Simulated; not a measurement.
# Band gap in an electric field: In₂Se₂ bilayer, AA'

Runs of an In₂Se₂ bilayer, AA', by PBE; each point is a run of its own. Spin–orbit coupling is left out.

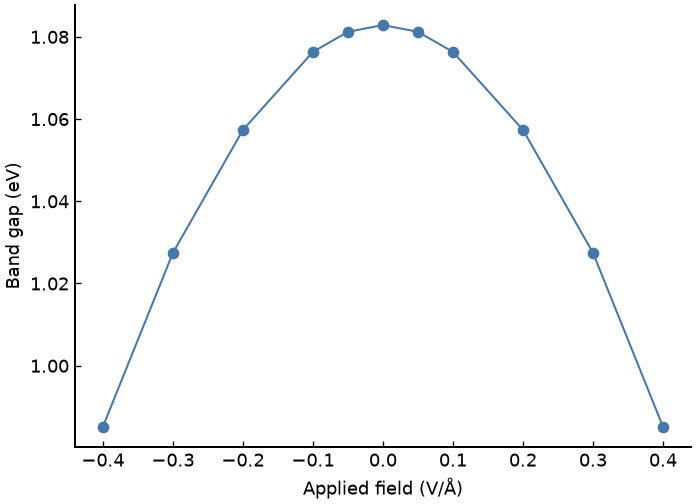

Without a field the gap is 1.08 eV; at -0.4 V/Å it is 0.99 eV.

| Applied field (V/Å) | Band gap (eV) |
| --- | --- |
| −0.4 | 0.985 |
| −0.3 | 1.03 |
| −0.2 | 1.06 |
| −0.1 | 1.08 |
| −0.05 | 1.08 |
| 0 | 1.08 |
| 0.05 | 1.08 |
| 0.1 | 1.08 |
| 0.2 | 1.06 |
| 0.3 | 1.03 |
| 0.4 | 0.985 |

Unless a measurement is named, the values are calculated.

Measured cost of this study's runs, whether or not they are used above (PBE-D3(BJ), InSe, 8 atoms, k-mesh 12×12×1, cutoff 420 eV), all on 4 threads of Intel Xeon Platinum 8488C (Sapphire Rapids), shared host:

| run | runs | wall time |
| --- | --- | --- |
| SCF, bands and DOS | 1 | 25 s |
| SCF and bands | 10 | 25 to 27 s each |
